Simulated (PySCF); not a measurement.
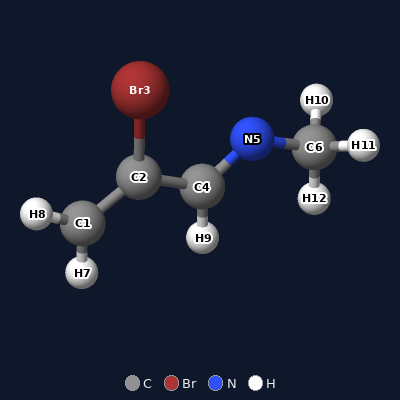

Geometry used (C₄H₆BrN, SMILES C=C(Br)/C=N/C).

Kohn-Sham orbital energies near the frontier, ωB97X-D/def2-SVPD with PySCF, at a GFN2-xTB geometry (no frequency check), isolated molecule; empty levels in grey, levels within 0.03 eV side by side.

Where do the frontier orbitals lie?

HOMO at −9.11 eV, LUMO at 0.20 eV, 9.31 eV apart.

How far below the HOMO does the next level lie?

0.12 eV.

List the levels with the atoms that carry most of them (a dash for levels above zero or within 0.03 eV of another, where shares mean little).

```csv
orbital,energy (eV),Löwdin shares
LUMO+1,1.66,–
LUMO,0.20,–
HOMO,−9.11,"Br3 36 %, C1 24 %, C2 20 %"
HOMO−1,−9.22,"N5 46 %, Br3 25 %, C6 9 %"
HOMO−2,−10.11,"Br3 62 %, N5 14 %, C4 8 %"
```

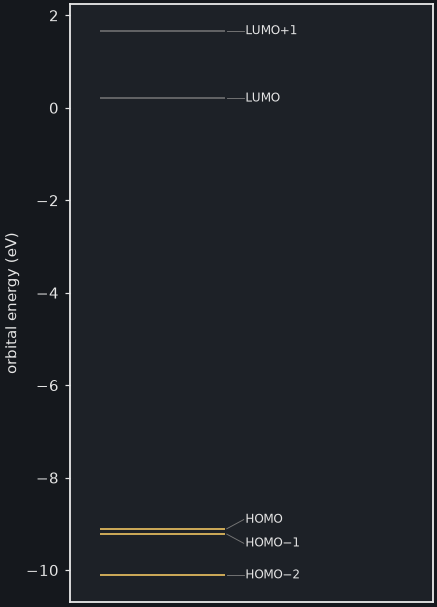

Known limits of this run: the tight-binding geometry is rougher than a DFT one and adds to the error; spin-orbit coupling is left out, and with Br it can shift these levels and split any degenerate set; one conformer of a flexible molecule; empty levels above zero depend strongly on the basis.

Time and hardware: the TDDFT wB97X-D/def2-SVPD run behind this (12 atoms in its input) took 37 s of wall time on one thread of Intel Xeon, with a peak memory of 0.79 GiB. The host was shared, so the time is rough.
